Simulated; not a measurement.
# Squeezing and shearing rock-salt LiCl, displaced supercell (64 atoms), part 3 of 3

Aim: relax rock-salt LiCl, displaced supercell (64 atoms), then change its volume and shape to read moduli from the stress.

Kohn-Sham DFT, PBE, PAW (set soft_2), plane waves.

The cell: 32 Li and 32 Cl. Only the Γ point is sampled.

So far. Step 10 (Stretched by 1 % along x): The relaxation converged after 2 steps, 0 eV below its start, with a largest force component of 0.027 eV/Å. Step 10 (Stretched by 1 % along x): Stretched by 1 % along x: the energy stands 0.0157 eV above that of the reference, at a pressure of -0.291 GPa.

## Step 11: Compressed by 1 % along x

The relaxed cell is strained along x alone, which gives the stiffness along x and its coupling to y and z.

File input.yaml:

```yaml
crystal:
  lattice:
    - [10.2208, 0.0001, 0.00015]
    - [0.0001, 10.32529, 0.00018]
    - [0.00015, 0.00018, 10.324]
  atoms:
    [... the 64 atom lines of step 4 ...]
kpoints:
  mp_grid: { grid: [1, 1, 1] }
hamiltonian:
  xc: pbe
scf:
  occupations: { method: fixed }
output:
  forces: true
  eigenvalues: true
  stress: true
relax:
  f_tol: 0.05
  max_steps: 70
```

Run with:

```bash
> dft run input.yaml --threads 4 --pin off --max-ram 8192MiB --backend cpu --events-out ev --progress --plain --runs-dir out
```

Numbers of over 12 decimals in the logs are rounded to 6 here.

What it wrote:

```text
[...]
Crystal: 64 atoms, lattice volume = 1089.520 Å³
Basis set: ecut = 420 eV, 21343 PW (Γ), exchange–correlation on 144×144×144 points (8 copies of the dense FFT grid, shifted against one another)
Bands: 224, of which v1, the nominal top of the filled ones, is band 160 counted from 1 (159 counted from 0)
Symmetry: 1 space group operations
[...]
k-points: 1
[...]
SCF iter   1: F=—  HF=-41210.299441 eV  |F-HF|=—  |Δ(HF+E_count)|=         —  Δρ=4.38e-4  dr2=2.71e-3  ethr=1.77e-3  ⟨swp⟩=4.0  Hψ=740  notcnv=0  defer=48
[...]
SCF iter   6: F=-41210.274408 eV  HF=-41210.274408 eV  |F-HF|=3.13e-9  |Δ(HF+E_count)|=   2.86e-8  Δρ=4.40e-7  dr2=1.44e-9  ethr=2.82e-11  ⟨swp⟩=35.0  Hψ=2467  notcnv=0
SCF 1 converged in 6 iterations: F = -41210.274408 eV  dr2 = 1.44e-9
[...]
relax step   1: F+E_penalty+E_count = -41210.27440824 eV  Δ(F+E_penalty+E_count) = +0.000e0 eV  max|allowed force component| = 2.691e-2 eV/Å  Δτ_max = 0.0000 Å  (6 SCF iters, dr2 threshold 6.25e-5 eV, accepted)
[...]
SCF iter   4: F=-41210.274408 eV  HF=-41210.274408 eV  |F-HF|=9.76e-9  |Δ(HF+E_count)|=   1.37e-8  Δρ=2.56e-6  dr2=7.70e-8  ethr=3.13e-11  ⟨swp⟩=3.0  Hψ=820  notcnv=0
SCF 2 converged in 4 iterations: F = -41210.274408 eV  dr2 = 7.70e-8
relax step   2: F+E_penalty+E_count = -41210.27440822 eV  Δ(F+E_penalty+E_count) = +2.712e-8 eV  max|allowed force component| = 2.692e-2 eV/Å  Δτ_max = 0.0000 Å  (4 SCF iters, accepted)
SCF converged after 4 iterations
Free energy (F): -41210.274408 eV
[...]
Internal energy: -41210.274408 eV  (E = F + TS)
E sigma→0 (E₀):  -41210.274408 eV
Fermi energy:    1.648007 eV
[...]
--- Forces (eV/Å), atoms counted from 1 ---
  atom   1  Li    -0.00136597     0.00408298     0.00852314
  atom   2  Cl    -0.00353672    -0.00184963    -0.00631949
  atom   3  Li     0.01467583    -0.00383376     0.00075941
  atom   4  Cl    -0.00090583    -0.00130415    -0.00441780
  atom   5  Li     0.01087420     0.00193136     0.00940195
  atom   6  Cl    -0.00637405    -0.00057499    -0.00122425
  atom   7  Li     0.00365524     0.00567021     0.00628238
  atom   8  Cl    -0.00423083    -0.00247539    -0.00100441
  atom   9  Li     0.00844713     0.00015706     0.00459594
  atom  10  Cl     0.00185561    -0.00022662    -0.00915619
  atom  11  Li     0.02234770    -0.00062464    -0.00244109
  atom  12  Cl    -0.01102390     0.00325037    -0.00278406
  atom  13  Li    -0.00667534    -0.01461085     0.01616308
  atom  14  Cl    -0.00263914     0.00011778    -0.00589061
[...]
atom  63  Li    -0.00587294     0.00508435     0.00346918
  atom  64  Cl     0.00661362    -0.00070023    -0.00323412
  max |Σ_I F_I| component: 1.08e-3 eV/Å
--- Stress (GPa, compression-positive) ---
        0.558968      -0.000506      -0.000800
       -0.000506       0.243604      -0.000900
       -0.000800      -0.000900       0.245803
  P = ⅓ Tr σ = 0.3495 GPa (3.495 kbar)
--- Band table (eV) ---
[...]
--- Relaxed structure (2 steps of the walk, 2 accepted, 0 SCFs on fresh bases) ---
  F+E_penalty+E_count = -41210.27440822 eV   max|allowed force component| = 2.692e-2 eV/Å
  atoms:
    - { symbol: Li, position: [0.00135, 0.00079, 9.000000000000002e-5] }
    - { symbol: Cl, position: [0.251370, 0.0015, 0.00117] }
    - { symbol: Li, position: [0.99953, 0.25148, 0.250870] }
    - { symbol: Cl, position: [0.251, 0.25118, 0.251220] }
[...]
- { symbol: Cl, position: [0.501120, 0.75138, 0.50141] }
```

The job ended after 15 s (4 threads of Arm Neoverse V1, shared host; peak memory 1 GiB; 55 s of CPU time).

The relaxation converged after 2 steps, 0 eV below its start, with a largest force component of 0.027 eV/Å.

Compressed by 1 % along x: the energy stands 0.0193 eV above that of the reference, at a pressure of 0.349 GPa.

## Step 12: Sheared by 2 % in xy

A shear of the relaxed cell gives the modulus that volume changes can't reach.

input.yaml, the sections that differ from step 11:

```yaml
crystal:
  lattice:
    - [10.32404, 0.10334, 0.00015]
    - [0.10335, 10.32529, 0.00018]
    - [0.00015, 0.00018, 10.324]
  atoms:
    [... the 64 atom lines of step 4 ...]
# kpoints, hamiltonian, scf, output, relax: as in step 11
```

What it wrote:

```text
[...]
Crystal: 64 atoms, lattice volume = 1100.415 Å³
Basis set: ecut = 420 eV, 21529 PW (Γ), exchange–correlation on 144×144×144 points (8 copies of the dense FFT grid, shifted against one another)
Bands: 224, of which v1, the nominal top of the filled ones, is band 160 counted from 1 (159 counted from 0)
Symmetry: 1 space group operations
[...]
k-points: 1
[...]
SCF iter   1: F=—  HF=-41210.266327 eV  |F-HF|=—  |Δ(HF+E_count)|=         —  Δρ=3.45e-4  dr2=1.86e-3  ethr=1.77e-3  ⟨swp⟩=5.0  Hψ=742  notcnv=0  defer=58
[...]
SCF iter   5: F=-41210.259192 eV  HF=-41210.259192 eV  |F-HF|=2.61e-8  |Δ(HF+E_count)|=   1.91e-7  Δρ=1.48e-6  dr2=2.32e-8  ethr=1.66e-10  ⟨swp⟩=2.0  Hψ=325  notcnv=0  defer=62
SCF iter   6: F=-41210.259192 eV  HF=-41210.259192 eV  |F-HF|=2.12e-9  |Δ(HF+E_count)|=   3.16e-8  Δρ=3.42e-7  dr2=1.01e-9  ethr=7.25e-12  ⟨swp⟩=37.0  Hψ=2497  notcnv=0
SCF 1 converged in 6 iterations: F = -41210.259192 eV  dr2 = 1.01e-9
[...]
relax step   1: F+E_penalty+E_count = -41210.25919232 eV  Δ(F+E_penalty+E_count) = +0.000e0 eV  max|allowed force component| = 2.712e-2 eV/Å  Δτ_max = 0.0000 Å  (6 SCF iters, dr2 threshold 6.25e-5 eV, accepted)
[...]
SCF iter   4: F=-41210.259192 eV  HF=-41210.259192 eV  |F-HF|=1.05e-8  |Δ(HF+E_count)|=   1.36e-8  Δρ=2.55e-6  dr2=7.83e-8  ethr=3.13e-11  ⟨swp⟩=3.0  Hψ=749  notcnv=0
SCF 2 converged in 4 iterations: F = -41210.259192 eV  dr2 = 7.83e-8
relax step   2: F+E_penalty+E_count = -41210.25919229 eV  Δ(F+E_penalty+E_count) = +2.819e-8 eV  max|allowed force component| = 2.712e-2 eV/Å  Δτ_max = 0.0000 Å  (4 SCF iters, accepted)
SCF converged after 4 iterations
Free energy (F): -41210.259192 eV
[...]
Internal energy: -41210.259192 eV  (E = F + TS)
E sigma→0 (E₀):  -41210.259192 eV
Fermi energy:    1.614398 eV
[...]
Σ components = -41210.259192   (vs F -41210.259192, Δ=0.00e0)
--- Forces (eV/Å), atoms counted from 1 ---
  atom   1  Li    -0.00108609     0.00415990     0.00868732
  atom   2  Cl    -0.00290525    -0.00162099    -0.00640187
  atom   3  Li     0.01212498    -0.00384438     0.00090171
  atom   4  Cl     0.00039868    -0.00133987    -0.00434870
[...]
atom  64  Cl     0.00430242    -0.00089013    -0.00324151
  max |Σ_I F_I| component: 1.08e-3 eV/Å
--- Stress (GPa, compression-positive) ---
        0.028186      -0.501705      -0.000807
       -0.501705       0.025855      -0.000933
       -0.000807      -0.000933       0.008278
  P = ⅓ Tr σ = 0.0208 GPa (0.208 kbar)
--- Band table (eV) ---
[...]
--- Relaxed structure (2 steps of the walk, 2 accepted, 0 SCFs on fresh bases) ---
  F+E_penalty+E_count = -41210.25919229 eV   max|allowed force component| = 2.712e-2 eV/Å
  atoms:
    - { symbol: Li, position: [0.00135, 0.00079, 9.000000000000002e-5] }
    - { symbol: Cl, position: [0.251370, 0.0015, 0.00117] }
    - { symbol: Li, position: [0.999530, 0.251480, 0.25087] }
    - { symbol: Cl, position: [0.251, 0.25118, 0.251220] }
[...]
- { symbol: Cl, position: [0.50112, 0.751380, 0.50141] }
```

The job ended after 15 s (4 threads; peak memory 1 GiB).

The relaxation converged after 2 steps, 0 eV below its start, with a largest force component of 0.027 eV/Å.

Sheared by 2 % in xy: the energy stands 0.0345 eV above that of the reference, at a pressure of 0.0208 GPa.

## Step 13: Pressure against volume

Atoms are relaxed at each volume, in the scaled cell.

| volume change (%) | volume (Å³/atom) | energy change (meV/atom) | pressure (GPa) | largest move on relaxing (Å) | bonds | gap (eV) |
| --- | --- | --- | --- | --- | --- | --- |
| -10 | 15.476 | 20.85 | 4.25 | 0.00 | 192 | 6.82 |
| -6 | 16.164 | 6.99 | 2.28 | 0.00 | 192 | 6.58 |
| -3 | 16.680 | 1.68 | 1.06 | 0.00 | 192 | 6.39 |
| +0 | 17.196 | 0.00 | 0.01 | - | 192 | 6.22 |
| +3 | 17.712 | 1.42 | -0.87 | 0.00 | 192 | 6.05 |
| +6 | 18.227 | 5.47 | -1.63 | 0.00 | 192 | 5.91 |

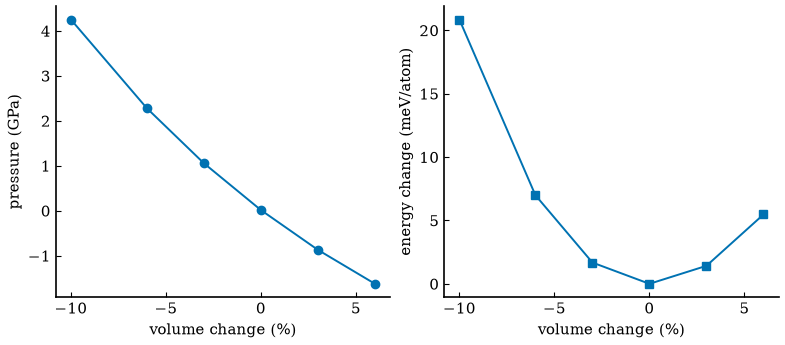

Pressure and energy against volume.

## Step 14: Uniaxial strain and shear

Stress (GPa, compression positive) less that of the relaxed cell, atoms relaxed:

| strain | xx | yy | zz | xy | energy change (meV/atom) |
| --- | --- | --- | --- | --- | --- |
| stretched by 1 % along x | -0.477 | -0.219 | -0.219 | 0.000 | 0.25 |
| compressed by 1 % along x | 0.544 | 0.231 | 0.231 | 0.000 | 0.30 |
| sheared by 2 % in xy | 0.013 | 0.013 | -0.007 | -0.501 | 0.54 |

## Step 15: Findings

The bulk modulus, from the slope of pressure against ln V over the three points nearest the relaxed volume, is 32.1 GPa; a quadratic over all points gives a pressure derivative of about 4.7. The gap goes from 6.82 eV at the smallest volume to 5.91 eV at the largest, -5.6 eV per unit of ln V by a straight line, on the run's k-points. In the Cartesian axes of the cell, finite differences give C11 = 51.0, C12 = 22.5, C13 = 22.5 and C66 = 25.1 GPa (the shear of 2 % is the engineering strain, εxy = 0.01). The mean of C11, C12 and C13, which equals the bulk modulus in a cubic or isotropic solid, is 32.0 GPa: it agrees with the bulk modulus within 10 %.

Caveats: Strains are finite and relaxations stop at the force tolerance of the input, which can leave moduli too stiff; they are those of a static cell at zero temperature. Volumes are changed with the cell's shape held, so in an anisotropic solid the modulus lies over the one under free hydrostatic load. The program notes that the SCF threshold of the relaxations is loose for the stress.

The DFT runs together took 2.5 min of wall time.

[Logs are printed without paths, hosts, clocks, repeated set-up lines and the standing remarks that a program may print on its own settings, such as how far it seeks lower states.]

[Hosts, paths, dates, database ids (printed as entryN), source tags and the programs' standing remarks are cut or masked in the printed files.]
